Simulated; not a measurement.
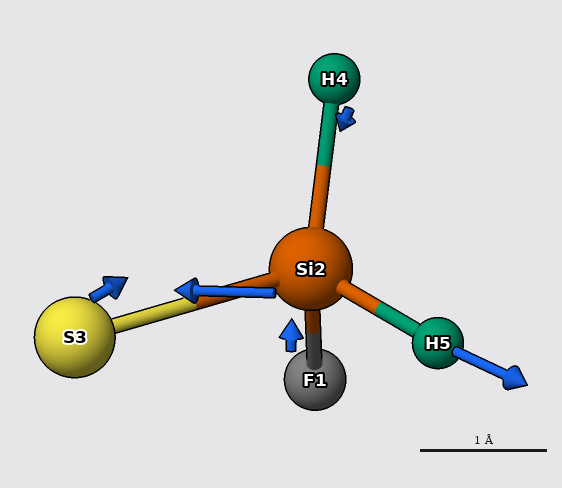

Arrows show the forces on the atoms, 0.3 Å of arrow for 1 eV/Å; forces under a tenth of the largest aren't drawn. The species is neutral and a spin doublet. Level of theory: PBE-D4/def2-TZVPP.

**Which bond do the forces act along most?**

Si2–H5, now 1.373 Å: the forces push its atoms apart, so a first step downhill lengthens it.

List the force components in the frame of the picture (x right, y up, z towards the viewer), in eV/Å.

```csv
atom,Fx,Fy,Fz
F1,0.03,0.90,0.19
Si2,−2.70,0.07,−1.04
S3,0.98,0.57,−0.44
H4,−0.25,−0.62,−0.26
H5,1.94,−0.92,1.56
```

Time and hardware: the PBE-D4/def2-TZVPP run behind this (5 atoms in its input) took 4.8 s of wall time on 4 threads (processor not recorded). The program was a development build.
